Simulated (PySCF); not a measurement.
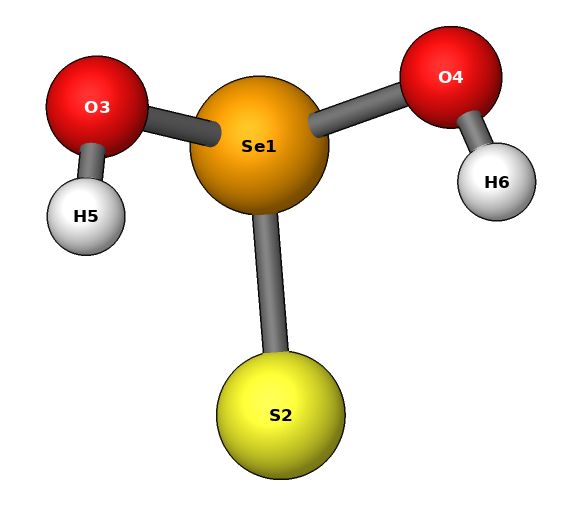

The questions are on atomic polar tensor charges. The geometry was computed by an optimisation with PBE0/def2-SVP. Level of theory: RKS-based PBE0, Se def2-SVP, S def2-SVP, O def2-SVP, H def2-SVP; non-relativistic; density fitting (PySCF 2.14.0).

Give the atomic polar tensor charges atom by atom.

```
atom  value (e)
 Se1       1.41
  S2      −0.54
  O3      −0.71
  O4      −0.71
  H5       0.27
  H6       0.27
```

The PySCF run behind this (6 atoms in its input) needed 31 s on 4 threads (processor not recorded).
